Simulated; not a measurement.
Geometry relaxation, with input and output: CH$_{7}$BClN (part 1 of 2)

- system: CH$_{7}$BClN
- method: RKS PBE-D4/def2-SVP

The input holds or restrains some coordinates. It belongs to a series of runs on one base structure; here: pulled along the bonds that form and break, towards end A. Figures and captions count atoms from 1; the log counts them from 0 in places.

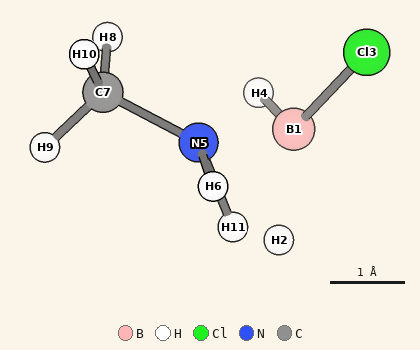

**Figure 1.** The input geometry (ball-and-stick view, seen at a tilt; atoms are numbered from 1 in the order of the input). Bond lengths as drawn: B–Cl 1.86 Å, B–H 1.19 Å, C–H 1.11 Å, C–N 1.47 Å and H–N 1.06 to 1.30 Å.

**The input**
```yaml
crystal:
  periodic: [false, false, false]
  atoms:
    - { symbol: B, position_ang: [0.0, 0.0, 0.0] }
    - { symbol: H, position_ang: [0.0, 0.0, 1.54] }
    - { symbol: Cl, position_ang: [1.6108, 0.0, -0.93] }
    - { symbol: H, position_ang: [-1.0305, 0.0, -0.595] }
    - { symbol: "N", position_ang: [0.3946, 1.7107, 0.5833] }
    - { symbol: H, position_ang: [1.1678, 1.8639, 1.292] }
    - { symbol: C, position_ang: [-0.3643, 2.8576, 0.0641] }
    - { symbol: H, position_ang: [-0.9567, 2.5406, -0.8194] }
    - { symbol: H, position_ang: [-1.0489, 3.2361, 0.8516] }
    - { symbol: H, position_ang: [0.339, 3.6635, -0.2326] }
    - { symbol: H, position_ang: [0.2018, 0.8748, 1.5631] }
basis:
  gaussian: { orbitals: def2-SVP }
hamiltonian:
  xc: pbe
  dispersion: d4
relax:
  f_tol: 0.15
  max_steps: 25
  restrain:
    - { distance: [0, 4], at: 2.75, k: 30.0 }
    - { distance: [10, 1], at: 1.86, k: 30.0 }
    - { distance: [0, 1], at: 1.19, k: 30.0 }
    - { distance: [10, 4], at: 1.06, k: 30.0 }
```

Launch command:
```bash
dft run input.yaml --threads 2 --pin off --max-ram 3072MiB --backend cpu --events-out ev --progress --plain --runs-dir out
```

**Output**
```
The last accepted step is kept in [file] (removed where the run ends without a failure and the disk answers)
Engine: dft, x86_64-unknown-linux-gnu
Functional definition: PBE
  parameter kappa = 0.804
  parameter beta = 0.06672455060314922
  exchange = pbe_x(kappa = kappa, mu = beta*pi^2/3)
  correlation = pbe_c(beta = beta)
1085 factors; their error is unknown
mean field evaluation 1: about -15813.0024 eV, gradient 5.8e1 eV
mean field evaluation 2: about -15769.3244 eV, gradient 1.3e2 eV
mean field evaluation 4: about -15820.7822 eV, gradient 1.1e1 eV
mean field evaluation 8: about -15821.0778 eV, gradient 3.3e-1 eV
mean field evaluation 16: about -15821.0267 eV, gradient 2.6e-3 eV
mean field -15821.02667388 eV, -581.4120063881 hartree, gradient 2.0e-5 eV, S^2 0.000000; 0 other end points of the search recorded, 0 dependent functions left out
the calculation of the forces begins
reference -15821.02670747 eV, -581.4120076225 hartree; 21, 21 occupied and 74, 74 virtual orbitals, 1085 factors
relax step   1: F+E_penalty+E_count = -15821.22667915 eV  Δ(F+E_penalty+E_count) = +0.000e0 eV  max|allowed force component| = 3.927e0 eV/Å  E_restraint = 28.74794998 eV  max|allowed force component, restraints' pulls added| = 3.491e1 eV/Å  Δτ_max = 0.0000 Å  (29 SCF iters, accepted)
  distance B 0 - N 4 = 1.8500 Å
  distance H 10 - H 1 = 0.8981 Å
  distance B 0 - H 1 = 1.5400 Å
  distance H 10 - N 4 = 1.3023 Å
these checks for a lower state are left out or cut short: starts, cluster_reference, orbital_swaps, neighbouring_geometries, increment
1085 factors; their error is unknown
mean field -15821.53838051 eV, -581.4308112598 hartree, gradient 2.3e-5 eV, S^2 0.000000; 0 other end points of the search recorded, 0 dependent functions left out
[... from here on the field's lines of each further geometry are left out, up to the last ...]
relax step   2: F+E_penalty+E_count = -15821.73663000 eV  Δ(F+E_penalty+E_count) = -5.100e-1 eV  max|allowed force component| = 3.933e0 eV/Å  E_restraint = 13.62571332 eV  max|allowed force component, restraints' pulls added| = 2.257e1 eV/Å  Δτ_max = 0.1948 Å  (34 SCF iters, accepted)
relax step   3: F+E_penalty+E_count = -15822.19975292 eV  Δ(F+E_penalty+E_count) = -4.631e-1 eV  max|allowed force component| = 4.285e0 eV/Å  E_restraint = 3.77817285 eV  max|allowed force component, restraints' pulls added| = 9.229e0 eV/Å  Δτ_max = 0.1949 Å  (34 SCF iters, accepted)
relax step   4: F+E_penalty+E_count = -15822.91451797 eV  Δ(F+E_penalty+E_count) = -7.148e-1 eV  max|allowed force component| = 3.460e0 eV/Å  E_restraint = 0.34054442 eV  max|allowed force component, restraints' pulls added| = 2.666e0 eV/Å  Δτ_max = 0.1946 Å  (36 SCF iters, accepted)
relax step   5: F+E_penalty+E_count = -15823.57207801 eV  Δ(F+E_penalty+E_count) = -6.576e-1 eV  max|allowed force component| = 2.170e0 eV/Å  E_restraint = 0.06786449 eV  max|allowed force component, restraints' pulls added| = 1.379e0 eV/Å  Δτ_max = 0.1948 Å  (35 SCF iters, accepted)
relax step   6: F+E_penalty+E_count = -15823.82581776 eV  Δ(F+E_penalty+E_count) = -2.537e-1 eV  max|allowed force component| = 2.239e0 eV/Å  E_restraint = 0.01019569 eV  max|allowed force component, restraints' pulls added| = 1.916e0 eV/Å  Δτ_max = 0.1947 Å  (29 SCF iters, accepted)
relax step   7: F+E_penalty+E_count = -15823.94413586 eV  Δ(F+E_penalty+E_count) = -1.183e-1 eV  max|allowed force component| = 1.526e0 eV/Å  E_restraint = 0.01520291 eV  max|allowed force component, restraints' pulls added| = 7.880e-1 eV/Å  Δτ_max = 0.1999 Å  (28 SCF iters, accepted)
relax step   8: F+E_penalty+E_count = -15823.97213048 eV  Δ(F+E_penalty+E_count) = -2.799e-2 eV  max|allowed force component| = 1.293e0 eV/Å  E_restraint = 0.02037607 eV  max|allowed force component, restraints' pulls added| = 3.930e-1 eV/Å  Δτ_max = 0.1894 Å  (28 SCF iters, accepted)
relax step   9: F+E_penalty+E_count = -15824.04566759 eV  Δ(F+E_penalty+E_count) = -7.354e-2 eV  max|allowed force component| = 1.023e0 eV/Å  E_restraint = 0.02517900 eV  max|allowed force component, restraints' pulls added| = 4.167e-1 eV/Å  Δτ_max = 0.2000 Å  (32 SCF iters, accepted)
relax step  10: F+E_penalty+E_count = -15824.08107850 eV  Δ(F+E_penalty+E_count) = -3.541e-2 eV  max|allowed force component| = 7.873e-1 eV/Å  E_restraint = 0.02222621 eV  max|allowed force component, restraints' pulls added| = 5.723e-1 eV/Å  Δτ_max = 0.1943 Å  (28 SCF iters, accepted)
relax step  11: F+E_penalty+E_count = -15824.12041776 eV  Δ(F+E_penalty+E_count) = -3.934e-2 eV  max|allowed force component| = 1.243e0 eV/Å  E_restraint = 0.01275472 eV  max|allowed force component, restraints' pulls added| = 4.264e-1 eV/Å  Δτ_max = 0.2000 Å  (27 SCF iters, accepted)
relax step  12: F+E_penalty+E_count = -15824.14255313 eV  Δ(F+E_penalty+E_count) = -2.214e-2 eV  max|allowed force component| = 7.945e-1 eV/Å  E_restraint = 0.01320530 eV  max|allowed force component, restraints' pulls added| = 1.020e-1 eV/Å  Δτ_max = 0.1540 Å  (27 SCF iters, accepted)
relax step  13: F+E_penalty+E_count = -15824.08714839 eV  Δ(F+E_penalty+E_count) = +5.540e-2 eV  max|allowed force component| = 7.423e-1 eV/Å  E_restraint = 0.01909774 eV  max|allowed force component, restraints' pulls added| = 6.532e-1 eV/Å  Δτ_max = 0.1918 Å  (28 SCF iters, rejected (line search))
the calculation of the forces begins
reference -15823.99510098 eV, -581.5210940720 hartree; 21, 21 occupied and 74, 74 virtual orbitals, 1085 factors
relax step  14: F+E_penalty+E_count = -15824.14832296 eV  Δ(F+E_penalty+E_count) = -5.770e-3 eV  max|allowed force component| = 7.487e-1 eV/Å  E_restraint = 0.01420243 eV  max|allowed force component, restraints' pulls added| = 1.105e-1 eV/Å  Δτ_max = 0.0928 Å  (29 SCF iters, accepted)
  distance B 0 - N 4 = 2.7320 Å
  distance H 10 - H 1 = 1.8720 Å
  distance B 0 - H 1 = 1.2032 Å
  distance H 10 - N 4 = 1.0426 Å
1085 factors; their error is unknown
mean field evaluation 128: about -15823.9951 eV, gradient 4.4e-2 eV
```

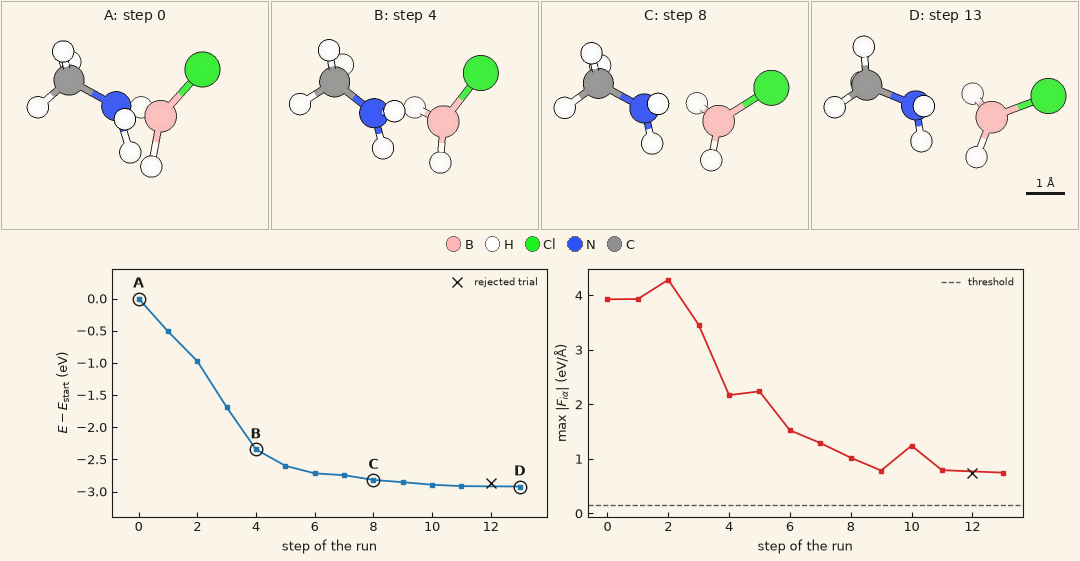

**Figure 2.** Frames of the restrained relaxation (ball-and-stick view, seen at a tilt) above the curves, on which the letters mark them (the first geometry is step 0 here and step 1 in the log).

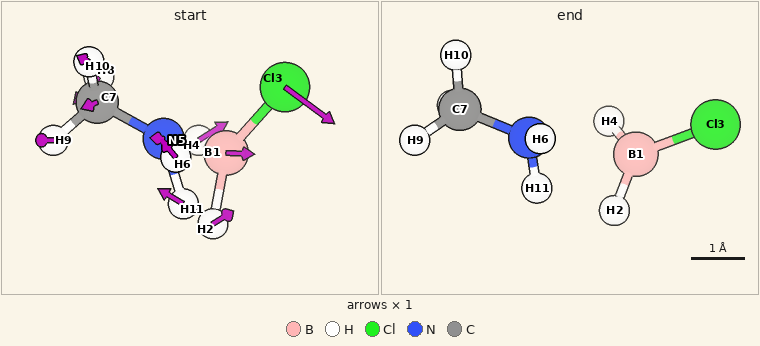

**Figure 3.** Before (left) and after (right) the restrained relaxation, at one scale (ball-and-stick view, seen at a tilt). The pink arrows give the displacements, at true length. The energy falls by 2.922 eV in 13 geometry steps. Largest force component: 3.9 eV/Å at the start, 0.75 eV/Å at the end. The line search rejected the trial step at point 12 (counted from 0) and went back. Cl3 moves most after the best rigid fit: 1.24 Å. Largest moves by element: Cl 1.24 Å, H 0.75 Å, B 0.60 Å, C 0.40 Å, N 0.35 Å. Among the contacts that change: B1–H2 1.540 → 1.203 Å, N5–H11 1.302 → 1.043 Å, B1–Cl3 1.860 → 1.759 Å, N5–H6 1.060 → 1.028 Å. Among the angles that change: H6–N5–H11 72.4° → 107.5°, C7–N5–H11 133.6° → 113.7°, H6–N5–C7 120.0° → 112.7°. (Atoms are counted from 1 in the order of the input.)

```
mean field -15823.99506537 eV, -581.5210927633 hartree, gradient 2.5e-5 eV, S^2 0.000000; 1 other end points of the search recorded, 0 dependent functions left out
the calculation of the forces begins
reference -15823.99510098 eV, -581.5210940720 hartree; 21, 21 occupied and 74, 74 virtual orbitals, 1085 factors
Total energy: -15824.14835858 eV, -581.5267261847 hartree
Atom 0 at     0.162063    -0.545436    -0.156797 Å, force     0.106291     0.503047    -0.135688 eV/Å
Atom 1 at    -0.121602    -0.472123     1.010173 Å, force    -0.104068    -0.336008     0.240812 eV/Å
Atom 2 at     1.734398    -1.210169    -0.581972 Å, force    -0.028116     0.024671    -0.002824 eV/Å
Atom 3 at    -0.636929    -0.313803    -1.041390 Å, force     0.054889    -0.013246     0.018233 eV/Å
Atom 4 at     0.401560     2.033549     0.712199 Å, force    -0.195646    -0.748737     0.206746 eV/Å
Atom 5 at     1.279594     2.329003     1.158358 Å, force    -0.072796    -0.058686    -0.048482 eV/Å
Atom 6 at    -0.433779     3.157567     0.317591 Å, force    -0.091149     0.049416    -0.037978 eV/Å
Atom 7 at    -1.325828     2.784127    -0.234718 Å, force     0.110470     0.059651     0.078277 eV/Å
Atom 8 at    -0.802925     3.803073     1.158319 Å, force     0.052401    -0.082317    -0.104014 eV/Å
Atom 9 at     0.127849     3.815064    -0.383908 Å, force    -0.075781    -0.088520     0.075554 eV/Å
Atom 10 at    -0.070802     1.366347     1.359244 Å, force     0.243505     0.690730    -0.290637 eV/Å
Dipole moment:    -0.095886     0.428717     0.305980 e Å
```

**Trajectory as extended XYZ (Å, eV, eV/Å), 14 frames, from step=1 to step=14**
```
11
Properties=species:S:1:pos:R:3:forces:R:3 step=1 energy=-15821.22668
B     0.0000    0.0000    0.0000    3.5622   3.5205   1.7173
H     0.0000    0.0000    1.5400   -0.4369  -3.9266  -0.8684
Cl    1.6108    0.0000   -0.9300   -0.5534  -1.8470  -0.2030
H    -1.0305    0.0000   -0.5950   -0.6328  -0.3207   0.1929
N     0.3946    1.7107    0.5833   -0.8942  -0.3020   1.0718
H     1.1678    1.8639    1.2920    0.1528   0.4987  -1.7818
C    -0.3643    2.8576    0.0641    0.5867  -0.1942   1.0591
H    -0.9567    2.5406   -0.8194    0.1141  -0.0419   0.1152
H    -1.0489    3.2361    0.8516   -0.2290   0.3383  -0.2298
H     0.3390    3.6635   -0.2326   -0.1675   0.1388  -0.0727
H     0.2018    0.8748    1.5631   -1.5018   2.1360  -1.0008
11
Properties=species:S:1:pos:R:3:forces:R:3 step=2 energy=-15821.73663
B    -0.0027   -0.1214    0.0257    2.4547   2.7195   1.8279
H    -0.0353   -0.1743    1.4605    0.0552  -1.8736  -1.9879
Cl    1.6023   -0.0193   -0.9293   -0.7513  -1.6551   0.1269
H    -1.0339   -0.0054   -0.5906   -0.2077  -0.2742   0.1086
N     0.4102    1.8183    0.6478   -0.7937  -3.9326   1.9210
H     1.1880    1.8834    1.2921    2.0129   1.8212  -0.9961
C    -0.3653    2.8739    0.0708   -0.0751   0.4561   1.2090
H    -0.9534    2.5387   -0.8159    0.2777  -0.1304   0.2450
H    -1.0536    3.2427    0.8504   -0.4607   0.6794  -0.2527
H     0.3374    3.6688   -0.2342   -0.1649   0.3143  -0.1338
H     0.2198    1.0420    1.5398   -2.3471   1.8753  -2.0680
```

Time and hardware: the PBE-D4/def2-SVP relaxation behind this (11 atoms in its input) needed 13 s on 2 threads of Intel Xeon 6975P-C (Granite Rapids), with a peak memory of 0.17 GiB. The host was shared, so the time is rough. The program was a development build.
